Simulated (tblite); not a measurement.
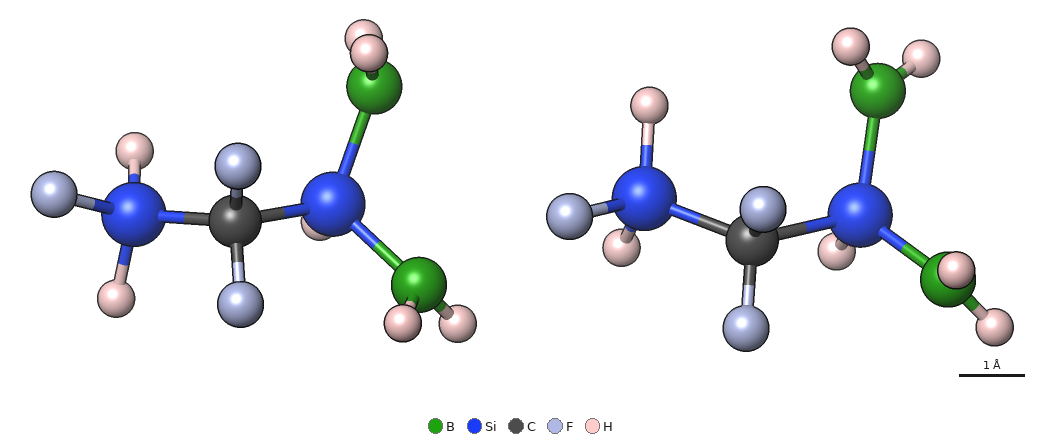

Two geometries of CH$_{7}$B$_{2}$F$_{3}$Si$_{2}$, drawn at one scale. One is the start of a relaxation, the other its converged end. A ball-and-stick model, seen at a tilt.

Theory: GFN2-xTB geometry optimisation, gas phase (tblite 0.8.0). 

Which geometry has the lower energy?

The right one is the relaxed one. After 128 geometry steps the energy has fallen by 98.2 kJ/mol. The largest move after the best rigid fit is that of an H atom, 1.27 Å. Largest moves by element: H 1.27 Å, F 0.68 Å, B 0.38 Å, C 0.34 Å, Si 0.31 Å. Near-neighbour distances that change, for instance: C–Si 1.852 → 1.978 Å, C–Si 1.839 → 1.928 Å, F–Si 1.691 → 1.603 Å, B–H 1.197 → 1.169 Å. Among the angles between lasting bonds that change: C–Si–H 113.2° → 98.7°, H–Si–H 108.2° → 118.4°, Si–B–H 115.3° → 122.0°. Among other motions, groups turn about C–Si by about 30°. Cost: 1 s on 1 thread of Arm Neoverse V1, with other jobs on the host.
